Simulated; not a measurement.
# Short-range order in amorphous 50ZnO–25In₂O₃–25Ga₂O₃ (mol %)

Amorphous 50ZnO–25In₂O₃–25Ga₂O₃ (mol %) at 6.08 g/cm³. 84 atoms were held at 2600 K for 0.7 ps with the machine-learned potential MACE-MP-0b2 and cooled to 300 K within 2.7 ps, which gives the atoms little time to settle. After that the atoms were relaxed with PBE in the fixed cell. The density is an input, not a result. At this density PBE finds a pressure of 1.9 GPa: the cell would rather grow. g(r) compares the number of pairs at each distance with that of a uniform spread of atoms, here smoothed by 0.09 Å. Other pairs aren't drawn.

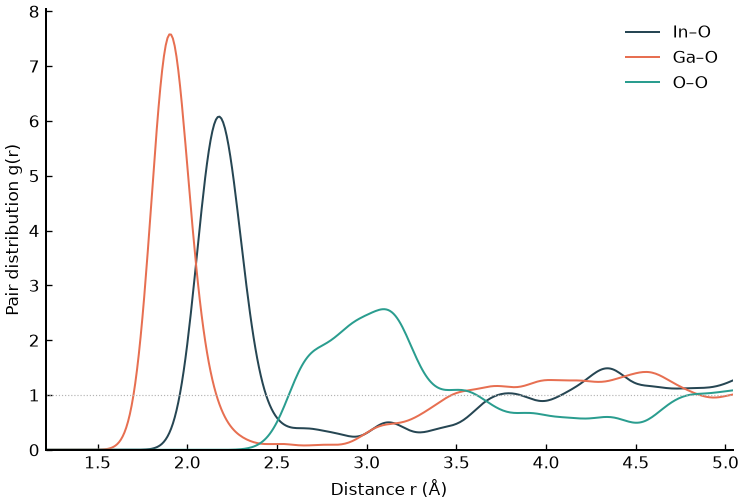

g(r) of In–O peaks at 2.2 Å. Counted to 2.6 Å, an In atom has 5.4 O neighbours on average, and 0.1 Å more makes that 5.8. The Ga–O bonds average 1.94 Å, with a spread of 0.09 Å. Any cutoff between 2.31 and 2.53 Å counts the same neighbours: 4.67 for each Ga atom on average. Beyond 5.0 Å, half the width of the box, the cell's own copies would show.

Unless a measurement is named, the values are calculated.

Run time: 98 s on 4 threads of Arm Neoverse V1, shared host (relaxation of atoms, PBE, ZnInGaO4, 84 atoms, k-mesh 1×1×1, cutoff 420 eV).
